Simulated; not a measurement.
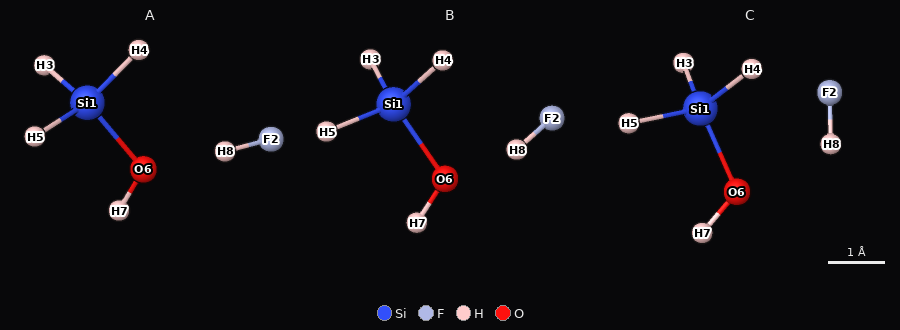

3 geometries from one relaxation of SiH$_{5}$OF, in shuffled order. A ball-and-stick model, seen at a tilt.

The run was meant to prepare an end point of a later path (reaction) calculation, from a guessed geometry; whether the relaxed structure still is that end point isn't judged here.

The calculation used RKS PBE-D4/def2-mTZVP. Set-up: no spin polarisation; force threshold 0.03 eV/Å; at most 50 steps.

### Put them in the order of the run, from the start to the converged end.

C, B, A. They are steps 0, 6, 19, at +0.246 eV, +0.027 eV relative to the last. After 16 accepted moves (19 points after the start) the energy has fallen by 0.246 eV. The largest force component goes from 0.54 to 0.024 eV/Å. The line search rejected the trial steps at points 3, 8, 13 of the run, counted from 0. The forces were under the threshold at step 10 (counted from 0), but the run went on from there. The largest move after the best rigid fit is that of F2, 1.13 Å. Largest moves by element: F 1.13 Å, H 0.80 Å, O 0.45 Å, Si 0.28 Å. Among the contacts that change: F2–H8 0.934 → 0.961 Å, Si1–O6 1.686 → 1.697 Å, Si1–H5 1.504 → 1.497 Å, Si1–H3 1.492 → 1.497 Å. Bond angles that change, for instance: H4–Si1–O6 108.8° → 104.4°, H5–Si1–O6 106.6° → 109.7°, H4–Si1–H5 109.1° → 111.3°. Among other motions, groups turn about Si1–O6 by about 40°.

Timing: the PBE-D4/def2-mTZVP relaxation behind this (8 atoms in its input) took 41 s on one thread of Arm Neoverse V1, with a peak memory of 0.13 GiB. The command was `dft run input.yaml --threads 1 --pin off --max-ram 2048MiB --backend cpu --events-out ev --progress --plain --runs-dir out`. The host was shared, so the time is rough. The program was a development build.
